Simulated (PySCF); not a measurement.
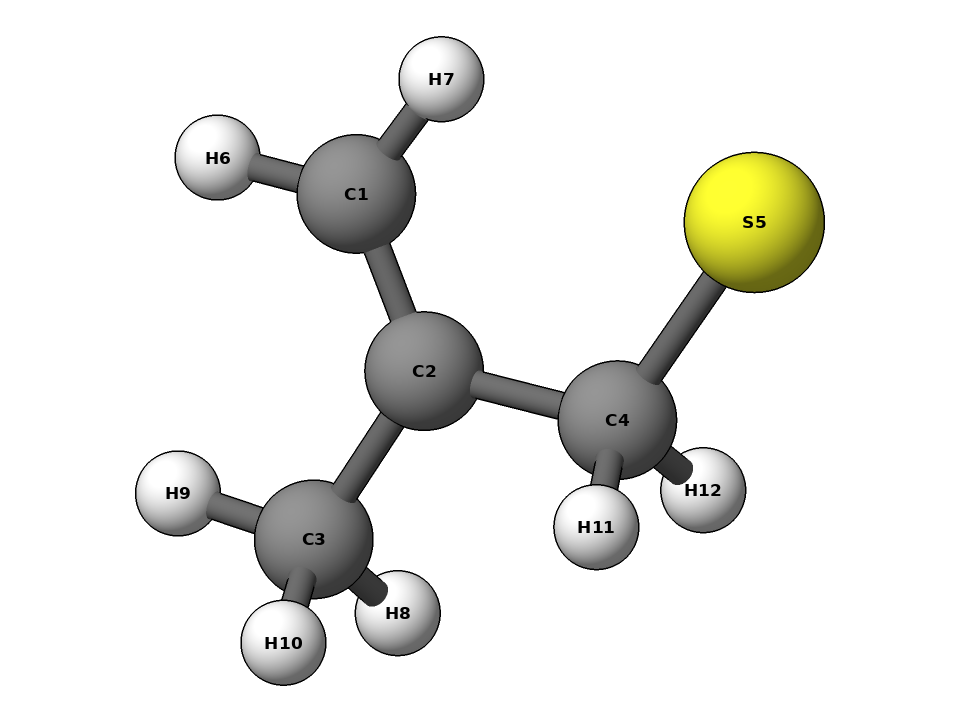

The species has charge −1 and is a spin singlet. Geometry: an end point of a reaction path computed with GFN2-xTB. Method: GIAO PBE0/pcSseg-1 NMR shielding, non-relativistic, gas phase (PySCF 2.14.0). Principal shieldings σ11 ≤ σ22 ≤ σ33, span Ω = σ33 − σ11, skew κ = 3(σiso − σ22)/Ω.

Give the shielding tensors of the S atoms.

| atom | σ11 | σ22 | σ33 | σiso | Ω | κ |
| --- | --- | --- | --- | --- | --- | --- |
| S5 | 531.3 | 576.5 | 877.6 | 661.8 | 346.3 | 0.74 |

Shieldings and span in ppm.

Time and hardware: the PBE0/pcSseg-1 NMR shielding run behind this (12 atoms in its input) took 7.8 s on one thread of Arm Neoverse V1, with a peak memory of 0.62 GiB. The host was shared with other jobs, which can slow a run.
